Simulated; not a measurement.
Consider C3H11AlS.

```yaml
atoms:
  - { symbol: Al, position_ang: [-0.0731, -0.2092, -0.2114] }
  - { symbol: C, position_ang: [0.7451, 1.4167, 0.8168] }
  - { symbol: C, position_ang: [0.9115, -0.5205, -1.8696] }
  - { symbol: C, position_ang: [-2.0146, -0.2794, 0.0038] }
  - { symbol: H, position_ang: [0.9843, -0.0671, 1.3174] }
  - { symbol: S, position_ang: [0.9792, -1.6201, 1.4930] }
  - { symbol: H, position_ang: [0.2556, 2.0926, 0.0969] }
  - { symbol: H, position_ang: [0.3830, 1.7260, 1.8005] }
  - { symbol: H, position_ang: [1.8145, 1.6278, 0.7449] }
  - { symbol: H, position_ang: [0.6306, -1.4724, -2.3308] }
  - { symbol: H, position_ang: [0.7097, 0.2662, -2.6046] }
  - { symbol: H, position_ang: [1.9935, -0.5418, -1.7082] }
  - { symbol: H, position_ang: [-2.5116, 0.4231, -0.6743] }
  - { symbol: H, position_ang: [-2.3316, -0.0254, 1.0198] }
  - { symbol: H, position_ang: [-2.4070, -1.2753, -0.2243] }
  - { symbol: H, position_ang: [-0.0690, -1.5411, 2.3300] }
```

A transition-state structure; geometry: PBE0-D4/def2-TZVP.

These are results of an electronic-structure code, RKS PBE0-D4/def2-TZVPP, not measurements.

Q: Predict the electron density and electron localisation function between the atoms.

A: C–Al (1.95 Å): ρ is about 0.72 e/Å³ halfway; the ELF peaks at about 0.95 between the atoms (a shared but strongly polarised pair).
C–H (1.09 Å): ρ at the midpoint is about 1.9 e/Å³; the ELF climbs to about 1 towards the hydrogen, as it does in any bond to H (an ordinary covalent bond to hydrogen).
Al–H (1.86 Å): ρ is about 0.28 e/Å³ halfway; the ELF climbs to about 0.95 towards the hydrogen.

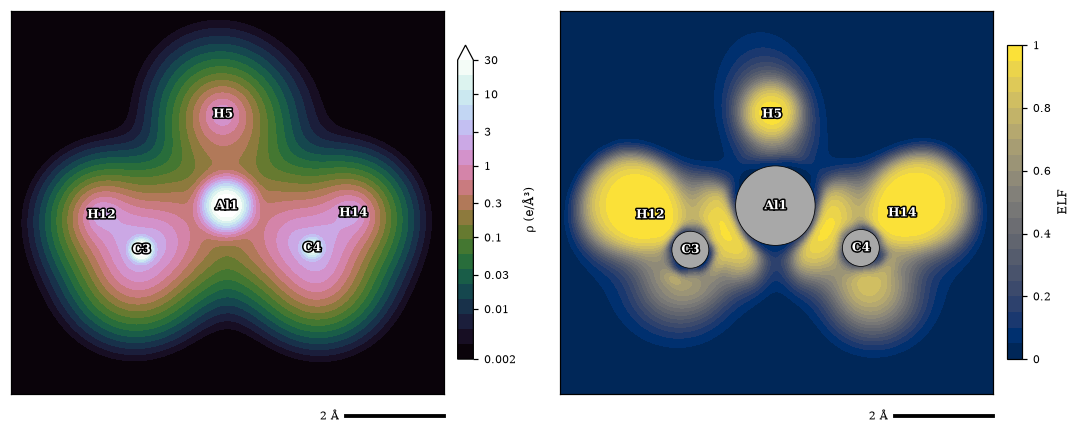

Computed electron density and electron localisation function on the plane of atoms Al1, C3 and H12, in this order. Grey discs cover the atomic cores in the ELF map. 

Run time: the PBE0-D4/def2-TZVPP run behind this (16 atoms in its input) took 3.3 s of wall time on 8 threads of Arm Neoverse V1. Launch command: `dft run in.yaml --threads 8 --pin off --events-out ev --progress --plain --max-ram 19148MiB`. The host was shared with other jobs. The program was a development build.
